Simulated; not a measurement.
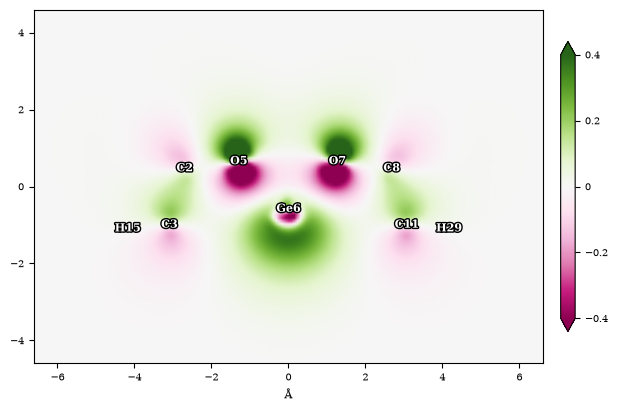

The picture shows: C8H18GeO2 (SMILES CC(C)(C)[O][Ge][O]C(C)(C)C). One frontier orbital on the plane of atoms C2, O5 and Ge6 (values in Å⁻³ᐟ²; the overall sign is arbitrary).

Geometry: PBE0-D4/def2-TZVP.

All numbers below come from RKS PBE0-D4/def2-TZVPP.

The calculation's input:

```
crystal:
  periodic: [false, false, false]
  atoms:
    - {symbol: C, position_ang: [-0.014175, 1.510965, 3.209913]}
    - {symbol: C, position_ang: [-0.627501, 1.842303, 1.855999]}
    - {symbol: C, position_ang: [-0.023835, 3.130998, 1.311149]}
    - {symbol: C, position_ang: [-2.138739, 1.984985, 1.980876]}
    - {symbol: O, position_ang: [-0.382142, 0.726815, 1.013131]}
    - {symbol: Ge, position_ang: [0.404892, 0.696491, -0.585543]}
    - {symbol: O, position_ang: [0.181098, -1.065828, -0.727739]}
    - {symbol: C, position_ang: [0.575524, -1.924023, -1.787331]}
    - {symbol: C, position_ang: [-0.677525, -2.655798, -2.249378]}
    - {symbol: C, position_ang: [1.581697, -2.911167, -1.210287]}
    - {symbol: C, position_ang: [1.197095, -1.165989, -2.953928]}
    - {symbol: H, position_ang: [-0.220978, 2.298978, 3.938276]}
    - {symbol: H, position_ang: [1.068572, 1.398731, 3.117683]}
    - {symbol: H, position_ang: [-0.424132, 0.570913, 3.583161]}
    - {symbol: H, position_ang: [-0.221813, 3.959285, 1.995321]}
    - {symbol: H, position_ang: [-0.451283, 3.390193, 0.338438]}
    - {symbol: H, position_ang: [1.060197, 3.040882, 1.196875]}
    - {symbol: H, position_ang: [-2.401870, 2.783517, 2.678979]}
    - {symbol: H, position_ang: [-2.579524, 2.216363, 1.008191]}
    - {symbol: H, position_ang: [-2.571930, 1.049227, 2.338374]}
    - {symbol: H, position_ang: [-0.440795, -3.389981, -3.023428]}
    - {symbol: H, position_ang: [-1.402895, -1.946249, -2.654212]}
    - {symbol: H, position_ang: [-1.138877, -3.171381, -1.405337]}
    - {symbol: H, position_ang: [2.477390, -2.385012, -0.871556]}
    - {symbol: H, position_ang: [1.145273, -3.428662, -0.354242]}
    - {symbol: H, position_ang: [1.877042, -3.652946, -1.956466]}
    - {symbol: H, position_ang: [0.494197, -0.440015, -3.372446]}
    - {symbol: H, position_ang: [2.099429, -0.631095, -2.644406]}
    - {symbol: H, position_ang: [1.475806, -1.860702, -3.749569]}
basis:
  gaussian: {orbitals: def2-TZVPP}
hamiltonian: {xc: pbe0, dispersion: d4}
output: {orbitals: {seedname: orbitals}}
```

Run with:

```sh
dft run in.yaml --threads 11 --pin off --events-out ev --progress --plain --max-ram 174080MiB --backend cuda --devices 0, --max-vram 75GiB
```

Q: Which orbital is it: HOMO or LUMO?

A: The HOMO, at −6.70 eV. By Hirshfeld shares it lies mainly on Ge6 (about 45 %), O5 (about 20 %) and O7 (about 20 %).

Timing: the PBE0-D4/def2-TZVPP single point behind this (29 atoms in its input) took 2.6 s on one NVIDIA H100 GPU, with 11 threads of AMD EPYC 7R13. The host was shared, and the program was a development build.
